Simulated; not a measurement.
# Atoms in SnSe

SnSe (space group P6̄m2, No. 187), a = 3.935 Å and c = 3.887 Å. Cell and atoms were relaxed with PBEsol.

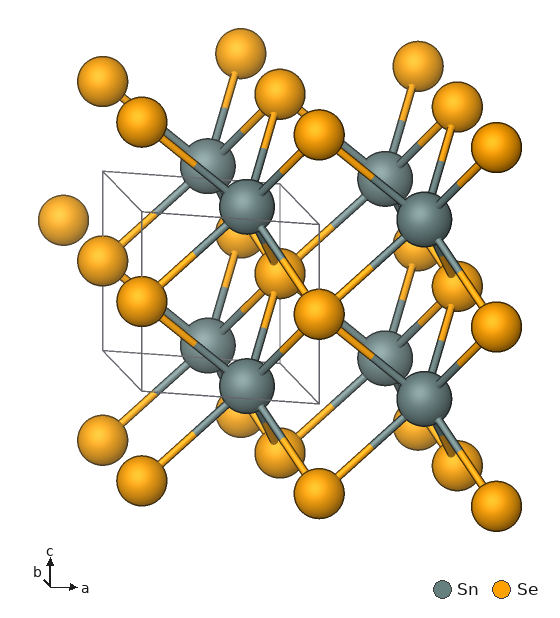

Thin lines mark the conventional cell. Atoms beyond the cell are drawn where they complete the neighbours of those inside.

**How many Se atoms surround each Sn, and how are they arranged?** Six Se, at the corners of a trigonal prism, 2.99 Å away.

**And seen from Se: to which atoms is it bound?** To six Sn.

**Which formula do these two numbers give?** Each Sn has 6 bonds to Se and each Se has 6 to Sn, so there is 6/6 = 1 Se for each Sn: SnSe.

This arrangement was built for the calculation; it isn't taken from a measured crystal.

Run time: 34 s on 4 threads of Arm Neoverse V2, shared host (cell relaxation, PBEsol, SnSe, 2 atoms, k-mesh 10×12×12, cutoff 420 eV).
